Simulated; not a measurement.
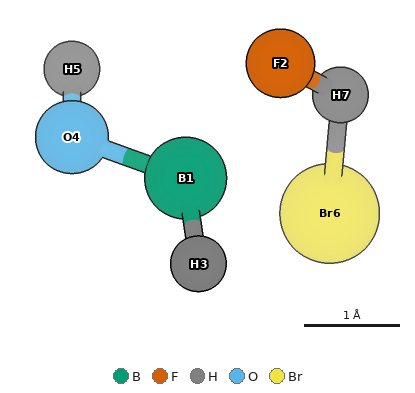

Fig. 1: The input geometry (ball-and-stick view, seen at a tilt; atoms are numbered from 1 in the order of the input).

# Molecular dynamics, with input and output: BH$_{3}$BrOF (part 1 of 3)

- system: BH$_{3}$BrOF
- method: RKS B3LYP/def2-SVP

It belongs to a series of runs on one base structure; here: dynamics from the highest image of the converged band. Figures and captions count atoms from 1; the log counts them from 0 in places.

**Input file**
```yaml
crystal:
  periodic: [false, false, false]
  atoms:
    - { symbol: B, position_ang: [0.011618, 0.11409, -0.047759] }
    - { symbol: F, position_ang: [0.001573, -0.149793, 1.544045] }
    - { symbol: H, position_ang: [1.131088, 0.104349, -0.458408] }
    - { symbol: O, position_ang: [-1.002945, -0.492089, -0.677227] }
    - { symbol: H, position_ang: [-1.877758, -0.399998, -0.279306] }
    - { symbol: Br, position_ang: [-0.440457, 2.304391, 0.570218] }
    - { symbol: H, position_ang: [-0.177721, 0.930051, 1.664237] }
basis:
  gaussian: { orbitals: def2-SVP }
hamiltonian:
  xc: b3lyp
md:
  timestep: 0.5
  n_steps: 200
  ensemble: nve
  temperature: 100.0
  initial_velocities: maxwell_boltzmann
  seed: 11941
```

Run on 2 threads of Arm Neoverse V1, 24 GiB of memory available, shared host.

Run as:
```bash
dft run input.yaml --threads 2 --pin off --max-ram 3072MiB --backend cpu --events-out ev --progress --plain --runs-dir out
```

**The program's output**
```
Engine: dft, aarch64-unknown-linux-gnu
Functional definition: B3LYP
  parameter a0 = 0.2
  parameter ax = 0.72
  parameter ac = 0.81
  exchange = (1 - a0 - ax)*slater_x + ax*b88_x + a0*exact_x
  correlation = (1 - ac)*vwn_rpa_c + ac*lyp_c
942 factors; integrals over basis functions are off by at most 3.4e-4 eV
mean field evaluation 1: about -75521.2018 eV, gradient 4.9e1 eV
mean field evaluation 2: about -75513.4864 eV, gradient 8.1e1 eV
mean field evaluation 4: about -75525.2401 eV, gradient 2.9e0 eV
mean field evaluation 8: about -75525.2777 eV, gradient 6.0e-2 eV
mean field -75525.27769488 eV, -2775.5027624148 hartree, gradient 3.9e-5 eV, S^2 0.000000; 0 other end points of the search recorded, 0 dependent functions left out
the calculation of the forces begins
reference -75525.27790308 eV, -2775.5027700662 hartree; 30, 30 occupied and 59, 59 virtual orbitals, 942 factors
md step     0: t =     0.00 fs  T =   100.0 K  F+E_penalty+E_count = -75525.27769488 eV  E_kin = 0.064630 eV  conserved = -75525.21306488 eV  (25 SCF iters)
these checks for a lower state are left out or cut short: starts, cluster_reference, orbital_swaps, neighbouring_geometries, increment
942 factors; integrals over basis functions are off by at most 3.4e-4 eV
mean field evaluation 16: about -75525.2501 eV, gradient 5.7e-1 eV
mean field -75525.27593097 eV, -2775.5026975923 hartree, gradient 2.2e-5 eV, S^2 0.000000; 0 other end points of the search recorded, 0 dependent functions left out
the calculation of the forces begins
reference -75525.27613918 eV, -2775.5027052439 hartree; 30, 30 occupied and 59, 59 virtual orbitals, 942 factors
md step     1: t =     0.50 fs  T =    97.3 K  F+E_penalty+E_count = -75525.27593097 eV  E_kin = 0.062902 eV  conserved = -75525.21302938 eV  (30 SCF iters)
[... from here on the SCF iterations and repeated set-up lines of each step are left out, up to the last step ...]
md step     2: t =     1.00 fs  T =    90.2 K  F+E_penalty+E_count = -75525.27124611 eV  E_kin = 0.058322 eV  conserved = -75525.21292394 eV  (30 SCF iters)
md step     3: t =     1.50 fs  T =    81.2 K  F+E_penalty+E_count = -75525.26529197 eV  E_kin = 0.052495 eV  conserved = -75525.21279719 eV  (23 SCF iters)
md step     4: t =     2.00 fs  T =    73.2 K  F+E_penalty+E_count = -75525.26003570 eV  E_kin = 0.047324 eV  conserved = -75525.21271199 eV  (23 SCF iters)
md step     5: t =     2.50 fs  T =    68.2 K  F+E_penalty+E_count = -75525.25680041 eV  E_kin = 0.044093 eV  conserved = -75525.21270719 eV  (24 SCF iters)
md step     6: t =     3.00 fs  T =    66.4 K  F+E_penalty+E_count = -75525.25567564 eV  E_kin = 0.042903 eV  conserved = -75525.21277265 eV  (23 SCF iters)
md step     7: t =     3.50 fs  T =    66.2 K  F+E_penalty+E_count = -75525.25566373 eV  E_kin = 0.042804 eV  conserved = -75525.21285985 eV  (23 SCF iters)
md step     8: t =     4.00 fs  T =    65.7 K  F+E_penalty+E_count = -75525.25541067 eV  E_kin = 0.042493 eV  conserved = -75525.21291724 eV  (23 SCF iters)
md step     9: t =     4.50 fs  T =    63.6 K  F+E_penalty+E_count = -75525.25399912 eV  E_kin = 0.041079 eV  conserved = -75525.21292015 eV  (23 SCF iters)
md step    10: t =     5.00 fs  T =    59.5 K  F+E_penalty+E_count = -75525.25134459 eV  E_kin = 0.038467 eV  conserved = -75525.21287752 eV  (24 SCF iters)
md step    11: t =     5.50 fs  T =    54.6 K  F+E_penalty+E_count = -75525.24807991 eV  E_kin = 0.035262 eV  conserved = -75525.21281824 eV  (24 SCF iters)
md step    12: t =     6.00 fs  T =    50.0 K  F+E_penalty+E_count = -75525.24511670 eV  E_kin = 0.032344 eV  conserved = -75525.21277319 eV  (24 SCF iters)
md step    13: t =     6.50 fs  T =    47.0 K  F+E_penalty+E_count = -75525.24316081 eV  E_kin = 0.030398 eV  conserved = -75525.21276237 eV  (24 SCF iters)
md step    14: t =     7.00 fs  T =    45.8 K  F+E_penalty+E_count = -75525.24239046 eV  E_kin = 0.029601 eV  conserved = -75525.21278928 eV  (23 SCF iters)
md step    15: t =     7.50 fs  T =    45.7 K  F+E_penalty+E_count = -75525.24239593 eV  E_kin = 0.029555 eV  conserved = -75525.21284105 eV  (23 SCF iters)
md step    16: t =     8.00 fs  T =    45.6 K  F+E_penalty+E_count = -75525.24238691 eV  E_kin = 0.029495 eV  conserved = -75525.21289171 eV  (23 SCF iters)
md step    17: t =     8.50 fs  T =    44.4 K  F+E_penalty+E_count = -75525.24160293 eV  E_kin = 0.028691 eV  conserved = -75525.21291154 eV  (31 SCF iters)
md step    18: t =     9.00 fs  T =    41.6 K  F+E_penalty+E_count = -75525.23977528 eV  E_kin = 0.026894 eV  conserved = -75525.21288149 eV  (31 SCF iters)
md step    19: t =     9.50 fs  T =    38.1 K  F+E_penalty+E_count = -75525.23740826 eV  E_kin = 0.024599 eV  conserved = -75525.21280894 eV  (26 SCF iters)
md step    20: t =    10.00 fs  T =    35.5 K  F+E_penalty+E_count = -75525.23564611 eV  E_kin = 0.022914 eV  conserved = -75525.21273202 eV  (24 SCF iters)
md step    21: t =    10.50 fs  T =    35.5 K  F+E_penalty+E_count = -75525.23567465 eV  E_kin = 0.022972 eV  conserved = -75525.21270248 eV  (24 SCF iters)
md step    22: t =    11.00 fs  T =    39.0 K  F+E_penalty+E_count = -75525.23794017 eV  E_kin = 0.025191 eV  conserved = -75525.21274964 eV  (24 SCF iters)
md step    23: t =    11.50 fs  T =    44.6 K  F+E_penalty+E_count = -75525.24171062 eV  E_kin = 0.028854 eV  conserved = -75525.21285616 eV  (24 SCF iters)
md step    24: t =    12.00 fs  T =    50.1 K  F+E_penalty+E_count = -75525.24534089 eV  E_kin = 0.032374 eV  conserved = -75525.21296650 eV  (31 SCF iters)
md step    25: t =    12.50 fs  T =    52.7 K  F+E_penalty+E_count = -75525.24711379 eV  E_kin = 0.034091 eV  conserved = -75525.21302327 eV  (30 SCF iters)
md step    26: t =    13.00 fs  T =    51.2 K  F+E_penalty+E_count = -75525.24612154 eV  E_kin = 0.033121 eV  conserved = -75525.21300047 eV  (30 SCF iters)
md step    27: t =    13.50 fs  T =    46.1 K  F+E_penalty+E_count = -75525.24268192 eV  E_kin = 0.029770 eV  conserved = -75525.21291226 eV  (30 SCF iters)
md step    28: t =    14.00 fs  T =    39.2 K  F+E_penalty+E_count = -75525.23813973 eV  E_kin = 0.025341 eV  conserved = -75525.21279895 eV  (23 SCF iters)
md step    29: t =    14.50 fs  T =    33.3 K  F+E_penalty+E_count = -75525.23424949 eV  E_kin = 0.021544 eV  conserved = -75525.21270530 eV  (24 SCF iters)
md step    30: t =    15.00 fs  T =    30.6 K  F+E_penalty+E_count = -75525.23246758 eV  E_kin = 0.019802 eV  conserved = -75525.21266562 eV  (24 SCF iters)
md step    31: t =    15.50 fs  T =    32.1 K  F+E_penalty+E_count = -75525.23341759 eV  E_kin = 0.020725 eV  conserved = -75525.21269256 eV  (23 SCF iters)
md step    32: t =    16.00 fs  T =    37.0 K  F+E_penalty+E_count = -75525.23668696 eV  E_kin = 0.023913 eV  conserved = -75525.21277436 eV  (23 SCF iters)
md step    33: t =    16.50 fs  T =    43.5 K  F+E_penalty+E_count = -75525.24099987 eV  E_kin = 0.028119 eV  conserved = -75525.21288056 eV  (23 SCF iters)
md step    34: t =    17.00 fs  T =    49.1 K  F+E_penalty+E_count = -75525.24470955 eV  E_kin = 0.031741 eV  conserved = -75525.21296864 eV  (23 SCF iters)
md step    35: t =    17.50 fs  T =    51.8 K  F+E_penalty+E_count = -75525.24646689 eV  E_kin = 0.033466 eV  conserved = -75525.21300048 eV  (30 SCF iters)
md step    36: t =    18.00 fs  T =    50.8 K  F+E_penalty+E_count = -75525.24580336 eV  E_kin = 0.032841 eV  conserved = -75525.21296250 eV  (31 SCF iters)
md step    37: t =    18.50 fs  T =    47.1 K  F+E_penalty+E_count = -75525.24332622 eV  E_kin = 0.030449 eV  conserved = -75525.21287738 eV  (23 SCF iters)
md step    38: t =    19.00 fs  T =    42.6 K  F+E_penalty+E_count = -75525.24035820 eV  E_kin = 0.027563 eV  conserved = -75525.21279481 eV  (23 SCF iters)
md step    39: t =    19.50 fs  T =    39.3 K  F+E_penalty+E_count = -75525.23817769 eV  E_kin = 0.025417 eV  conserved = -75525.21276034 eV  (25 SCF iters)
md step    40: t =    20.00 fs  T =    38.0 K  F+E_penalty+E_count = -75525.23732939 eV  E_kin = 0.024545 eV  conserved = -75525.21278412 eV  (26 SCF iters)
md step    41: t =    20.50 fs  T =    38.1 K  F+E_penalty+E_count = -75525.23746609 eV  E_kin = 0.024629 eV  conserved = -75525.21283662 eV  (24 SCF iters)
md step    42: t =    21.00 fs  T =    38.5 K  F+E_penalty+E_count = -75525.23778676 eV  E_kin = 0.024913 eV  conserved = -75525.21287418 eV  (23 SCF iters)
md step    43: t =    21.50 fs  T =    38.4 K  F+E_penalty+E_count = -75525.23769752 eV  E_kin = 0.024827 eV  conserved = -75525.21287044 eV  (23 SCF iters)
md step    44: t =    22.00 fs  T =    37.7 K  F+E_penalty+E_count = -75525.23722638 eV  E_kin = 0.024397 eV  conserved = -75525.21282911 eV  (24 SCF iters)
md step    45: t =    22.50 fs  T =    37.5 K  F+E_penalty+E_count = -75525.23698487 eV  E_kin = 0.024210 eV  conserved = -75525.21277528 eV  (23 SCF iters)
md step    46: t =    23.00 fs  T =    38.8 K  F+E_penalty+E_count = -75525.23779124 eV  E_kin = 0.025053 eV  conserved = -75525.21273827 eV  (24 SCF iters)
md step    47: t =    23.50 fs  T =    42.5 K  F+E_penalty+E_count = -75525.24021264 eV  E_kin = 0.027474 eV  conserved = -75525.21273815 eV  (23 SCF iters)
md step    48: t =    24.00 fs  T =    48.7 K  F+E_penalty+E_count = -75525.24424218 eV  E_kin = 0.031462 eV  conserved = -75525.21277975 eV  (24 SCF iters)
md step    49: t =    24.50 fs  T =    56.3 K  F+E_penalty+E_count = -75525.24921809 eV  E_kin = 0.036366 eV  conserved = -75525.21285183 eV  (24 SCF iters)
md step    50: t =    25.00 fs  T =    63.6 K  F+E_penalty+E_count = -75525.25400378 eV  E_kin = 0.041074 eV  conserved = -75525.21292949 eV  (24 SCF iters)
md step    51: t =    25.50 fs  T =    68.7 K  F+E_penalty+E_count = -75525.25738849 eV  E_kin = 0.044408 eV  conserved = -75525.21298017 eV  (30 SCF iters)
md step    52: t =    26.00 fs  T =    70.6 K  F+E_penalty+E_count = -75525.25860244 eV  E_kin = 0.045627 eV  conserved = -75525.21297533 eV  (30 SCF iters)
md step    53: t =    26.50 fs  T =    69.4 K  F+E_penalty+E_count = -75525.25775455 eV  E_kin = 0.044848 eV  conserved = -75525.21290675 eV  (30 SCF iters)
md step    54: t =    27.00 fs  T =    66.8 K  F+E_penalty+E_count = -75525.25594025 eV  E_kin = 0.043141 eV  conserved = -75525.21279916 eV  (30 SCF iters)
md step    55: t =    27.50 fs  T =    65.2 K  F+E_penalty+E_count = -75525.25484279 eV  E_kin = 0.042138 eV  conserved = -75525.21270470 eV  (24 SCF iters)
md step    56: t =    28.00 fs  T =    66.9 K  F+E_penalty+E_count = -75525.25592490 eV  E_kin = 0.043249 eV  conserved = -75525.21267573 eV  (24 SCF iters)
md step    57: t =    28.50 fs  T =    72.6 K  F+E_penalty+E_count = -75525.25963613 eV  E_kin = 0.046906 eV  conserved = -75525.21272976 eV  (24 SCF iters)
md step    58: t =    29.00 fs  T =    80.9 K  F+E_penalty+E_count = -75525.26515095 eV  E_kin = 0.052315 eV  conserved = -75525.21283642 eV  (24 SCF iters)
md step    59: t =    29.50 fs  T =    89.6 K  F+E_penalty+E_count = -75525.27082774 eV  E_kin = 0.057890 eV  conserved = -75525.21293820 eV  (31 SCF iters)
md step    60: t =    30.00 fs  T =    96.1 K  F+E_penalty+E_count = -75525.27508447 eV  E_kin = 0.062098 eV  conserved = -75525.21298657 eV  (30 SCF iters)
md step    61: t =    30.50 fs  T =    99.3 K  F+E_penalty+E_count = -75525.27715187 eV  E_kin = 0.064186 eV  conserved = -75525.21296566 eV  (26 SCF iters)
md step    62: t =    31.00 fs  T =    99.7 K  F+E_penalty+E_count = -75525.27733582 eV  E_kin = 0.064443 eV  conserved = -75525.21289249 eV  (30 SCF iters)
md step    63: t =    31.50 fs  T =    99.0 K  F+E_penalty+E_count = -75525.27676753 eV  E_kin = 0.063965 eV  conserved = -75525.21280222 eV  (24 SCF iters)
md step    64: t =    32.00 fs  T =    99.2 K  F+E_penalty+E_count = -75525.27685805 eV  E_kin = 0.064127 eV  conserved = -75525.21273128 eV  (23 SCF iters)
md step    65: t =    32.50 fs  T =   102.1 K  F+E_penalty+E_count = -75525.27871945 eV  E_kin = 0.066014 eV  conserved = -75525.21270575 eV  (24 SCF iters)
md step    66: t =    33.00 fs  T =   108.3 K  F+E_penalty+E_count = -75525.28274944 eV  E_kin = 0.070015 eV  conserved = -75525.21273425 eV  (24 SCF iters)
md step    67: t =    33.50 fs  T =   117.1 K  F+E_penalty+E_count = -75525.28849874 eV  E_kin = 0.075694 eV  conserved = -75525.21280474 eV  (23 SCF iters)
md step    68: t =    34.00 fs  T =   126.9 K  F+E_penalty+E_count = -75525.29486959 eV  E_kin = 0.081983 eV  conserved = -75525.21288634 eV  (30 SCF iters)
md step    69: t =    34.50 fs  T =   135.6 K  F+E_penalty+E_count = -75525.30060549 eV  E_kin = 0.087666 eV  conserved = -75525.21293980 eV  (31 SCF iters)
md step    70: t =    35.00 fs  T =   142.3 K  F+E_penalty+E_count = -75525.30490023 eV  E_kin = 0.091964 eV  conserved = -75525.21293638 eV  (30 SCF iters)
md step    71: t =    35.50 fs  T =   146.9 K  F+E_penalty+E_count = -75525.30782884 eV  E_kin = 0.094952 eV  conserved = -75525.21287727 eV  (30 SCF iters)
md step    72: t =    36.00 fs  T =   150.9 K  F+E_penalty+E_count = -75525.31030757 eV  E_kin = 0.097508 eV  conserved = -75525.21279971 eV  (30 SCF iters)
md step    73: t =    36.50 fs  T =   155.9 K  F+E_penalty+E_count = -75525.31352146 eV  E_kin = 0.100767 eV  conserved = -75525.21275489 eV  (30 SCF iters)
md step    74: t =    37.00 fs  T =   163.1 K  F+E_penalty+E_count = -75525.31815131 eV  E_kin = 0.105380 eV  conserved = -75525.21277179 eV  (30 SCF iters)
md step    75: t =    37.50 fs  T =   171.9 K  F+E_penalty+E_count = -75525.32394087 eV  E_kin = 0.111106 eV  conserved = -75525.21283525 eV  (30 SCF iters)
md step    76: t =    38.00 fs  T =   181.1 K  F+E_penalty+E_count = -75525.32992320 eV  E_kin = 0.117024 eV  conserved = -75525.21289907 eV  (30 SCF iters)
md step    77: t =    38.50 fs  T =   189.1 K  F+E_penalty+E_count = -75525.33511600 eV  E_kin = 0.122195 eV  conserved = -75525.21292112 eV  (30 SCF iters)
md step    78: t =    39.00 fs  T =   195.4 K  F+E_penalty+E_count = -75525.33916916 eV  E_kin = 0.126280 eV  conserved = -75525.21288948 eV  (30 SCF iters)
md step    79: t =    39.50 fs  T =   200.7 K  F+E_penalty+E_count = -75525.34256161 eV  E_kin = 0.129737 eV  conserved = -75525.21282446 eV  (30 SCF iters)
md step    80: t =    40.00 fs  T =   206.6 K  F+E_penalty+E_count = -75525.34630602 eV  E_kin = 0.133545 eV  conserved = -75525.21276148 eV  (26 SCF iters)
md step    81: t =    40.50 fs  T =   214.6 K  F+E_penalty+E_count = -75525.35140420 eV  E_kin = 0.138673 eV  conserved = -75525.21273158 eV  (30 SCF iters)
md step    82: t =    41.00 fs  T =   225.3 K  F+E_penalty+E_count = -75525.35835354 eV  E_kin = 0.145604 eV  conserved = -75525.21274996 eV  (30 SCF iters)
md step    83: t =    41.50 fs  T =   238.4 K  F+E_penalty+E_count = -75525.36690261 eV  E_kin = 0.154092 eV  conserved = -75525.21281110 eV  (30 SCF iters)
md step    84: t =    42.00 fs  T =   252.6 K  F+E_penalty+E_count = -75525.37612691 eV  E_kin = 0.163234 eV  conserved = -75525.21289260 eV  (30 SCF iters)
md step    85: t =    42.50 fs  T =   265.8 K  F+E_penalty+E_count = -75525.38478042 eV  E_kin = 0.171818 eV  conserved = -75525.21296207 eV  (30 SCF iters)
md step    86: t =    43.00 fs  T =   276.7 K  F+E_penalty+E_count = -75525.39180694 eV  E_kin = 0.178819 eV  conserved = -75525.21298810 eV  (30 SCF iters)
md step    87: t =    43.50 fs  T =   284.5 K  F+E_penalty+E_count = -75525.39683091 eV  E_kin = 0.183877 eV  conserved = -75525.21295424 eV  (30 SCF iters)
md step    88: t =    44.00 fs  T =   290.2 K  F+E_penalty+E_count = -75525.40040366 eV  E_kin = 0.187532 eV  conserved = -75525.21287171 eV  (30 SCF iters)
md step    89: t =    44.50 fs  T =   295.6 K  F+E_penalty+E_count = -75525.40381437 eV  E_kin = 0.191033 eV  conserved = -75525.21278150 eV  (30 SCF iters)
md step    90: t =    45.00 fs  T =   302.8 K  F+E_penalty+E_count = -75525.40845843 eV  E_kin = 0.195724 eV  conserved = -75525.21273406 eV  (30 SCF iters)
```
